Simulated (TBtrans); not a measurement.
# Eigenchannels: C₈ chain between two Al chains

The transmission of a C₈ chain between two Al chains is taken apart here into eigenchannels, independent ways through the junction (PBEsol in SIESTA and TBtrans, SZP basis). They are numbered by size at each energy, so that one number can stand for different waves at different energies. Both spins are treated alike.

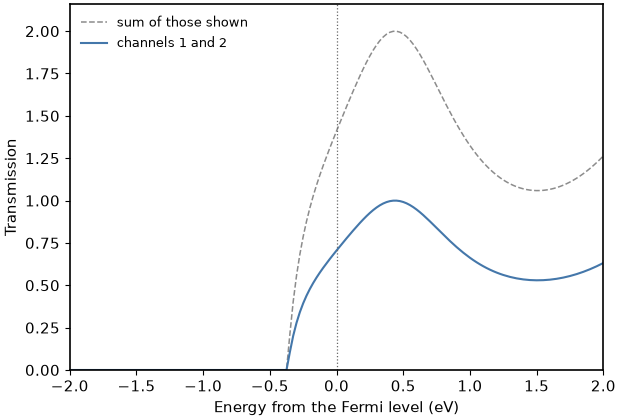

At the Fermi level channel 1, channel 2 and channel 3 pass 0.71, 0.71 and 0.00 of an electron wave for each spin. In this window channel 2 passes more than a tenth only from −0.35 eV on.

Values given without a source come from calculations.

Run time: 1.2 s on 4 MPI ranks of Arm Neoverse N1, shared host (TBtrans, transmission, PBEsol, Al3C2, 20 atoms, k-mesh 1×1×2, basis SZP, transverse mesh 1×1). The earlier runs whose files it reads are not counted.
